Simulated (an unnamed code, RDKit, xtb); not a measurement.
# C3H5FOS: ranking a sample of isomers, part 2 of 2

Which of a sample of isomers of C3H5FOS is the most stable in the gas at 298.15 K, and what are its properties? The sample is small against all isomers, and the most stable one of this formula need not be in it.

xtb, the unnamed code and PySCF; isolated molecules. Earlier steps stand in the parts before.

### Step 7. Vibrations and thermal terms

The lowest few in one piece go on as finalists (c272a, c184a, c670a drop out). In this search the thermal terms come from GFN2-xTB at its own nearest minimum. The first, c990b:

Input file start.xyz:

```xyz
11
c990b
C     -1.151646     1.220861     0.654547
C      0.284833     0.968881     0.320802
C      1.989756     1.629409    -1.186292
F      2.074499     2.491336    -2.219202
O      0.653951     1.725836    -0.717334
S      1.279628    -0.079026     1.102266
H     -1.779162     1.001571    -0.224896
H     -1.465978     0.604953     1.503255
H     -1.294491     2.288591     0.888798
H      2.188891     0.596781    -1.521481
H      2.685273     1.916973    -0.378914
```

The run is started by

```sh
xtb start.xyz --gfn 2 --ohess tight
```

The log of the run, cut to the lines that bear on the results:

```text
* xtb version 6.7.1
[...]
          :  # basis functions                  35          :
[...]
          :  # electrons                        36          :
[...]
          :  Hamiltonian                  GFN2-xTB          :
[...]
          :  net charge                          0          :
          :  unpaired electrons                  0          :
[...]
   *** convergence criteria satisfied after 10 iterations ***
[...]
   *** GEOMETRY OPTIMIZATION CONVERGED AFTER 6 ITERATIONS ***
[...]
   *** convergence criteria satisfied after 3 iterations ***
[...]
         ::                     SUMMARY                     ::
         :::::::::::::::::::::::::::::::::::::::::::::::::::::
         :: total energy             -21.003716730758 Eh    ::
         :: gradient norm              0.000105383563 Eh/a0 ::
         :: HOMO-LUMO gap              2.182307325571 eV    ::
         ::.................................................::
         :: SCC energy               -21.162353013270 Eh    ::
         :: -> isotropic ES            0.033478714046 Eh    ::
         :: -> anisotropic ES         -0.000121526734 Eh    ::
         :: -> anisotropic XC         -0.001311090566 Eh    ::
         :: -> dispersion             -0.006400774262 Eh    ::
         :: repulsion energy           0.158636282512 Eh    ::
         :: add. restraining           0.000000000000 Eh    ::
         :: total charge              -0.000000000000 e     ::
         :::::::::::::::::::::::::::::::::::::::::::::::::::::
[...]
        18        2.0000           -0.3787079             -10.3052 (HOMO)
        19                         -0.2985096              -8.1229 (LUMO)
[...]
molecular dipole:
                 x           y           z       tot (Debye)
 q only:       -0.635       0.190       0.055
   full:       -0.676       0.241       0.014       1.825
molecular quadrupole (traceless):
[...]
          | TOTAL ENERGY              -21.003716730758 Eh   |
          | TOTAL ENTHALPY            -20.918769640927 Eh   |
          | TOTAL FREE ENERGY         -20.959341302150 Eh   |
          | GRADIENT NORM               0.000105406171 Eh/α |
[...]
```

### Step 8. Thermal terms of the finalists

As xtb prints them, at 298.15 K, with its own treatment of low modes:

```
label         SMILES     spin  lowest mode (cm⁻¹)  zero-point (kcal/mol)  G − E (kcal/mol)
c990b      CC(=S)OCF  singlet                  32                   48.2              27.8
c903c      COC(=S)CF  singlet                  35                   48.2              28.2
c030d  CS[C@H](F)C=O  singlet                  42                   46.8              26.6
```

### Step 9. Energies at the top level

Each finalist gets a single point at CCSD(T)/def2-SVP + MP2/def2-TZVPP - MP2/def2-SVP.

c990b, CCSD(T)/def2-SVP:

Input file input.yaml:

```yaml
crystal:
  periodic: [false, false, false]
  atoms:
    - symbol: C
      position_ang: [-1.151646, 1.220861, 0.654547]
    - symbol: C
      position_ang: [0.284833, 0.968881, 0.320802]
    - symbol: C
      position_ang: [1.989756, 1.629409, -1.186292]
    - symbol: F
      position_ang: [2.074499, 2.491336, -2.219202]
    - symbol: O
      position_ang: [0.653951, 1.725836, -0.717334]
    - symbol: S
      position_ang: [1.279628, -0.079026, 1.102266]
    - symbol: H
      position_ang: [-1.779162, 1.001571, -0.224896]
    - symbol: H
      position_ang: [-1.465978, 0.604953, 1.503255]
    - symbol: H
      position_ang: [-1.294491, 2.288591, 0.888798]
    - symbol: H
      position_ang: [2.188891, 0.596781, -1.521481]
    - symbol: H
      position_ang: [2.685273, 1.916973, -0.378914]
basis:
  gaussian:
    orbitals: def2-SVP
correlation:
  method: ccsd_t
  frozen_orbitals: {O: 1, H: 0, C: 1, F: 1, S: 5}
```

The run is started by

```sh
dft run input.yaml --threads 2 --pin off --max-ram 4350MiB --events-out events.jsonl --progress --plain --runs-dir runs
```

The log of the run, cut to the lines that bear on the results:

```text
Warning: RAYON_NUM_THREADS=2 ignored (pool sized by the plan → 2); use --threads N
Functional definition: HF
  name "HF"
[...]
1118 factors; integrals over basis functions are off by at most 1.5e-3 eV
[...]
mean field -18720.80437226 eV, -687.9768712636 hartree, gradient 2.9e-6 eV, S^2 0.000000; 0 other end points of the search recorded, 0 dependent functions left out
10 core orbitals not correlated: weight in the atoms' cores, before any rotation towards them, 1.000 or more for the frozen orbitals, at most 0.000 for the correlated occupied ones
reference -18720.80437226 eV, -687.9768712636 hartree; 18, 18 occupied and 85, 85 virtual orbitals, 1118 factors
second order -24.55918205 eV of doubles, -0.00000000 eV of singles
cycle   1  -24.97464016 eV  change   -4.2e-1 eV  update   1.3e-1
[...]
cycle  10  -25.80620237 eV  change   -2.9e-5 eV  update   3.0e-5
perturbative correction -0.80502095 eV, -0.0295839743 hartree
Total energy: -18747.41559558 eV, -688.9548156830 hartree
```

It took 17 s on 2 threads of Arm Neoverse V1, shared host; peak memory 0.61 GiB.

### Step 10. c990b at MP2/def2-TZVPP

Input file input.yaml:

```yaml
crystal:
  periodic: [false, false, false]
  atoms:
    - {symbol: C, position_ang: [-1.151646, 1.220861, 0.654547]}
    - {symbol: C, position_ang: [0.284833, 0.968881, 0.320802]}
    - {symbol: C, position_ang: [1.989756, 1.629409, -1.186292]}
    - {symbol: F, position_ang: [2.074499, 2.491336, -2.219202]}
    - {symbol: O, position_ang: [0.653951, 1.725836, -0.717334]}
    - {symbol: S, position_ang: [1.279628, -0.079026, 1.102266]}
    - {symbol: H, position_ang: [-1.779162, 1.001571, -0.224896]}
    - {symbol: H, position_ang: [-1.465978, 0.604953, 1.503255]}
    - {symbol: H, position_ang: [-1.294491, 2.288591, 0.888798]}
    - {symbol: H, position_ang: [2.188891, 0.596781, -1.521481]}
    - {symbol: H, position_ang: [2.685273, 1.916973, -0.378914]}
basis:
  gaussian:
    orbitals: def2-TZVPP
correlation:
  method: mp2
  frozen_orbitals: {O: 1, H: 0, C: 1, F: 1, S: 5}
```

The run is started by

```sh
dft run input.yaml --threads 2 --pin off --max-ram 4350MiB --events-out events.jsonl --progress --plain --runs-dir runs
```

The log of the run:

```text
Warning: RAYON_NUM_THREADS=2 ignored (pool sized by the plan → 2); use --threads N
[... 2 set-up lines as earlier in the session ...]
  exchange = exact_x
  correlation = 0
1623 factors; integrals over basis functions are off by at most 9.4e-4 eV
mean field evaluation 1: about -18730.3609 eV, gradient 3.7e1 eV
mean field evaluation 2: about -18730.7003 eV, gradient 3.7e1 eV
mean field evaluation 4: about -18733.9446 eV, gradient 4.7e0 eV
mean field evaluation 8: about -18734.0180 eV, gradient 3.7e-1 eV
mean field evaluation 16: about -18734.0188 eV, gradient 1.5e-6 eV
mean field -18734.01875283 eV, -688.4624907926 hartree, gradient 1.5e-6 eV, S^2 0.000000; 0 other end points of the search recorded, 0 dependent functions left out
10 core orbitals not correlated: weight in the atoms' cores, before any rotation towards them, 1.000 or more for the frozen orbitals, at most 0.000 for the correlated occupied ones
reference -18734.01875283 eV, -688.4624907926 hartree; 18, 18 occupied and 239, 239 virtual orbitals, 1623 factors
second order -31.32470131 eV of doubles, -0.00000000 eV of singles
Total energy: -18765.34345415 eV, -689.6136523332 hartree
```

It took 8.1 s on 2 threads of Arm Neoverse V1, shared host; peak memory 0.69 GiB.

### Step 11. c903c at CCSD(T)/def2-SVP

Input file input.yaml:

```yaml
crystal:
  periodic: [false, false, false]
  atoms:
    - {symbol: C, position_ang: [-0.942015, 0.860989, 0.966605]}
    - {symbol: C, position_ang: [0.639573, 1.322383, -0.729616]}
    - {symbol: C, position_ang: [2.049202, 1.810959, -0.978306]}
    - {symbol: F, position_ang: [2.717136, 2.124411, 0.174656]}
    - {symbol: O, position_ang: [0.356111, 1.300077, 0.560602]}
    - {symbol: S, position_ang: [-0.350164, 0.892829, -1.964109]}
    - {symbol: H, position_ang: [-0.946093, 0.927997, 2.060506]}
    - {symbol: H, position_ang: [-1.715562, 1.506666, 0.524601]}
    - {symbol: H, position_ang: [-1.114587, -0.172144, 0.629668]}
    - {symbol: H, position_ang: [1.997073, 2.699481, -1.632247]}
    - {symbol: H, position_ang: [2.597352, 1.022218, -1.523646]}
basis:
  gaussian: {orbitals: def2-SVP}
correlation: {method: ccsd_t, frozen_orbitals: {O: 1, H: 0, C: 1, F: 1, S: 5}}
```

The run is started by

```sh
dft run input.yaml --threads 2 --pin off --max-ram 4350MiB --events-out events.jsonl --progress --plain --runs-dir runs
```

The log of the run, cut to the lines that bear on the results:

```text
Warning: RAYON_NUM_THREADS=2 ignored (pool sized by the plan → 2); use --threads N
[... 2 set-up lines as earlier in the session ...]
[...]
1121 factors; integrals over basis functions are off by at most 1.6e-3 eV
[...]
mean field -18720.44423313 eV, -687.9636363946 hartree, gradient 1.5e-6 eV, S^2 0.000000; 0 other end points of the search recorded, 0 dependent functions left out
10 core orbitals not correlated: weight in the atoms' cores, before any rotation towards them, 1.000 or more for the frozen orbitals, at most 0.000 for the correlated occupied ones
reference -18720.44423313 eV, -687.9636363946 hartree; 18, 18 occupied and 85, 85 virtual orbitals, 1121 factors
second order -24.57046457 eV of doubles, -0.00000000 eV of singles
cycle   1  -24.97469223 eV  change   -4.0e-1 eV  update   1.3e-1
[...]
cycle  10  -25.82121774 eV  change   -1.6e-5 eV  update   3.1e-5
perturbative correction -0.80885717 eV, -0.0297249526 hartree
Total energy: -18747.07430804 eV, -688.9422735969 hartree
```

Run time: 17 s. Hardware: 2 threads of Arm Neoverse V1, shared host; peak memory 0.61 GiB.

### Step 12. Putting it together

Energies in kcal/mol from c990b; G adds the thermal terms to the CCSD(T)/def2-SVP + MP2/def2-TZVPP - MP2/def2-SVP energy. The columns left of the relaxed level are at the tight-binding geometries.

```
label         SMILES     spin  GFN2-xTB  HF/STO-3G  r2SCAN-D4/def2-SVP  r2SCAN-D4/def2-SVP, relaxed  HF/def2-SVP  MP2/def2-SVP  CCSD(T)/def2-SVP + MP2/def2-TZVPP - MP2/def2-SVP    G  share at equilibrium     T1
c990b      CC(=S)OCF  singlet       0.0        0.0                 0.0                          0.0          0.0           0.0                                               0.0  0.0               100.0 %  0.016
c030d  CS[C@H](F)C=O  singlet      19.5       -0.4                11.8                         11.6         10.3           9.7                                               7.4  6.1               < 0.1 %  0.013
c903c      COC(=S)CF  singlet       4.5        7.5                 7.1                          7.3          8.3           8.0                                               7.4  7.7               < 0.1 %  0.016
```

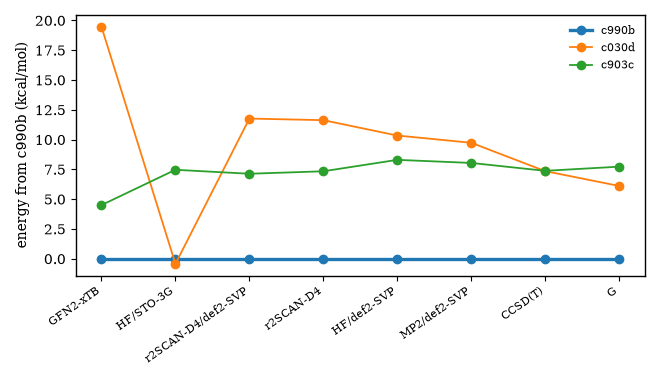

The finalists at each level, measured from c990b.

Lowest found: c990b, `CC(=S)OCF`, a singlet. Bond lengths: C1–C2 1.496 Å, C3–F4 1.348 Å, C2–O5 1.337 Å, C3–O5 1.419 Å, C2–S6 1.643 Å, C1–H7 1.102 Å, C1–H8 1.095 Å, C1–H9 1.102 Å, C3–H10 1.104 Å, C3–H11 1.104 Å. Some angles: C1–C2–O5 110.1°, C1–C2–S6 125.6°, O5–C2–S6 124.3°, F4–C3–O5 105.6°, C2–O5–C3 118.6°, C2–C1–H7 109.6°, C2–C1–H8 110.7°, C2–C1–H9 109.6°, F4–C3–H10 110.7°, F4–C3–H11 110.8°.

```xyz
11

C    -1.1516    1.2209    0.6545
C     0.2848    0.9689    0.3208
C     1.9898    1.6294   -1.1863
F     2.0745    2.4913   -2.2192
O     0.6540    1.7258   -0.7173
S     1.2796   -0.0790    1.1023
H    -1.7792    1.0016   -0.2249
H    -1.4660    0.6050    1.5033
H    -1.2945    2.2886    0.8888
H     2.1889    0.5968   -1.5215
H     2.6853    1.9170   -0.3789
```

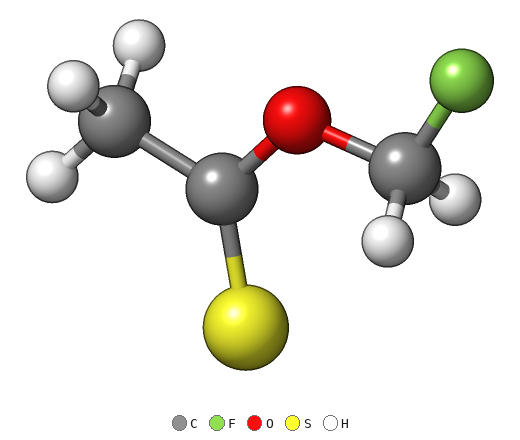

The lowest structure found, seen from a chosen angle (carbon grey, fluorine green, oxygen red, sulfur yellow, hydrogen white).

### Step 13. What came out

This closing draws on all 2 parts.

| quantity | value |
| --- | --- |
| lowest structure found | CC(=S)OCF, singlet |
| next finalist | CS[C@H](F)C=O, singlet, 6.1 kcal/mol higher in G |
| share at equilibrium, among the finalists | 100.0 % |
| funnel | 25 starts, 24 minima at GFN2-xTB, 18 screening runs, 6 relaxed, 3 ranked |

In words: The search ends on `CC(=S)OCF`. The margin of 6.1 kcal/mol over the next finalist is beyond the usual error of the last level; it says nothing of structures that weren't ranked. GFN2-xTB, r2SCAN-D4/def2-SVP, r2SCAN-D4/def2-SVP, relaxed, HF/def2-SVP and MP2/def2-SVP already put its bonding pattern lowest among the structures in one piece; HF/STO-3G favours the singlet F[C@@H]1OC[C@@H]1S (c670a, not a finalist). 4 minima inside the window were never screened. The search is not exhaustive (a finite list of starts, one conformer a finalist), so a lower isomer can't be ruled out. Only 13 drawn patterns were tried, so whole families of isomers are missing, and the result ranks this sample alone.
